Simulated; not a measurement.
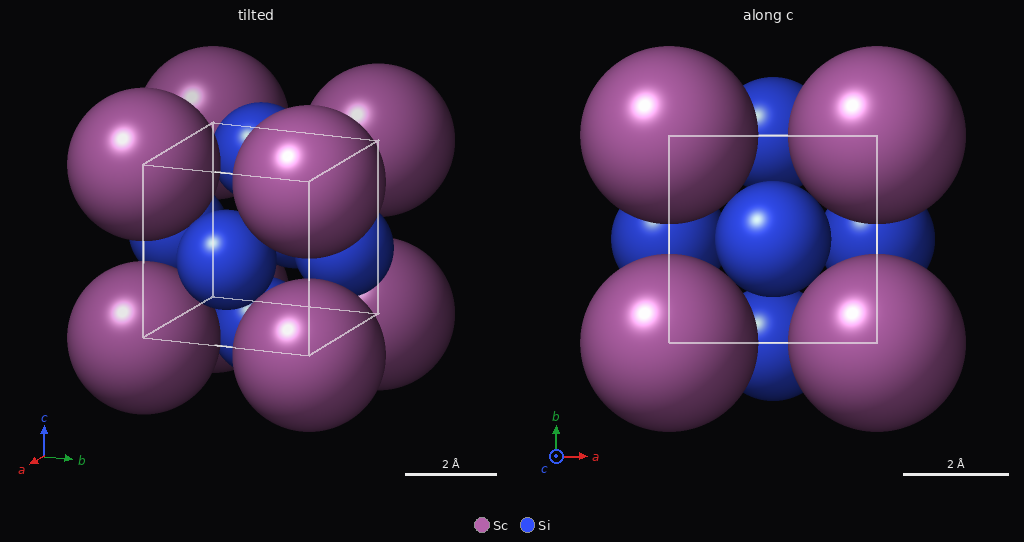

We look at a space-filling model of the crystal slightly off an axis and along the c axis. The parallelepiped is the conventional unit cell.

ScSi₃, Cu₃Au (L1₂) type, space group Pm-3m (No. 221), a = 3.966 Å, b = 3.966 Å, c = 3.966 Å, α = 90.00°, β = 90.00°, γ = 90.00°. Source of the structure: a structure type filled with these elements by a generator (whether the compound takes this form wasn't checked). The cell was then set to another volume. A calculation with the program used it as input.

This one geometry was computed with an electronic-structure code (DFT, plane waves, PAW) at five levels of theory: PBE, LDA, r2SCAN, PBE with spin-orbit coupling and PBEsol.

Q: Which level gives the highest pressure at this volume, and what does that say about its equilibrium volume?

A: Highest: PBE (0.0 GPa) and PBE with spin-orbit coupling (0.0 GPa), which points to the largest equilibrium volume. Lowest, with the smallest volume: LDA (-5.3 GPa). Levels within 0.5 GPa of each other can't be told apart.

Q: How does the band gap change with the level of theory?

A: All levels give a metal.

Q: Collect the results in a table.

A:
| level | cutoff (eV) | k-mesh of the run's cell | gap (eV) | pressure (GPa) |
| --- | --- | --- | --- | --- |
| PBE | 420 | 8×8×8 | metal | 0.0 |
| LDA | 420 | 8×8×8 | metal | -5.3 |
| r2SCAN | 500 | 8×8×8 | metal | -1.3 |
| PBE with spin-orbit coupling | 420 | 8×8×8 | metal | 0.0 |
| PBEsol | 420 | 8×8×8 | metal | -3.2 |

Gaps are taken on the k-mesh, the band path or extra points of each run.

Wall times with 4 atoms in the input: PBE single point, 1.3 s; LDA single point, 1.7 s; PBEsol single point, 1.7 s; r2SCAN single point, 4.2 s; PBE single point with spin-orbit coupling, 13 s. They ran on 2 threads of Arm Neoverse V1. Launch command: `dft run input.yaml --threads 2 --pin off --max-ram 2662MiB --backend cpu --events-out ev --progress --plain --runs-dir out`. This isn't a like-for-like benchmark. The hosts were shared, and the program was a development build.
